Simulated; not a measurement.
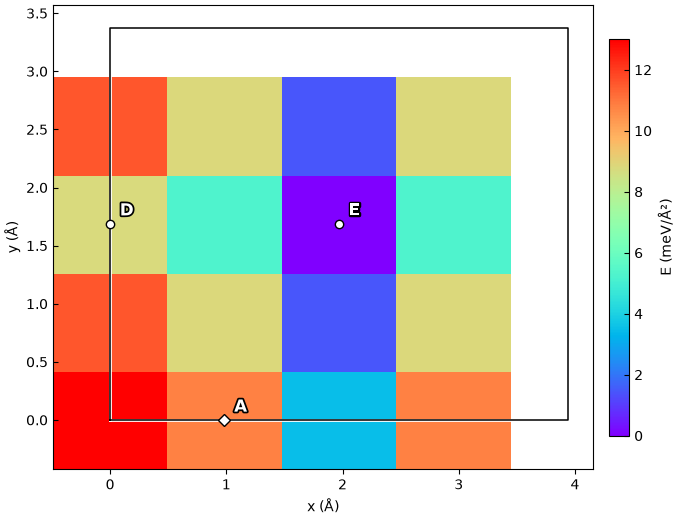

A bilayer of two SnO sheets of the puckered type (8 atoms in the cell). 
- The upper layer of a bilayer is slid over the lower one; relaxed at each slide: the heights of all atoms; the origin of the map has Sn6 above Sn1.
- Places are given modulo a cell vector. The map is drawn in real space over the plane of the slide.
- The scan uses a 4 × 4 grid; 9 points were computed and 7 follow by symmetry.
- Energies are in meV/Å², from the lowest grid point.
- The relaxed layer distance jumps between some neighbouring points.
- These are results of an electronic-structure code, DFT PBE+D3(BJ), scalar-relativistic, plane waves, PAW, not measurements. Settings: cutoff 420 eV, k-mesh 7×8×1, gaussian smearing 0.05 eV, no spin polarisation.

In the figure: one coloured cell a grid point, the outline of one cell of the plane, lettered points.

> Rank the lettered points by energy, lowest first.

E (0.0 meV/Å²), D (8.8 meV/Å²), A (10.8 meV/Å²).

PAW datasets: the set soft_1.

Timing: the run behind this (8 atoms in its input) took 38 min (wall time) on one thread of Arm Neoverse V2. Launch command: `dft run input.yaml --threads 1 --pin off --max-ram 3072MiB --backend cpu --events-out ev --progress --plain --runs-dir out`. The host was shared with other jobs. The program was a development build.
